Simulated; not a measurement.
# SiGe₃: crystal structure

SiGe₃ (space group R3̄m, No. 166), with a = 7.930 Å and c = 9.710 Å. Cell and atoms were relaxed with r²SCAN.

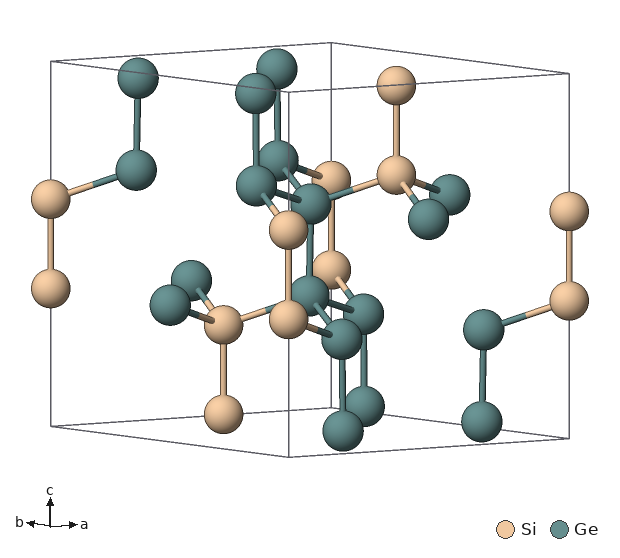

The frame is the conventional cell.

Each Si has three Ge and one Si neighbours, 2.38–2.41 Å away, at the corners of a tetrahedron. Each Ge has three Ge and one Si neighbours, 2.41–2.45 Å away, at the corners of a tetrahedron. Taken together, the bonds run through the whole crystal in three dimensions.

With 6 formula units in a cell of 528.8 Å³ the density is 4.63 g/cm³. This arrangement was built for the calculation; it isn't taken from a measured crystal.

Cost of the run (cell relaxation, r2SCAN, SiGe3, 8 atoms, k-mesh 4×4×4, cutoff 500 eV): 51 s of wall time on 4 threads of Intel Xeon at 2.50GHz (Skylake/Cascade Lake), shared host.
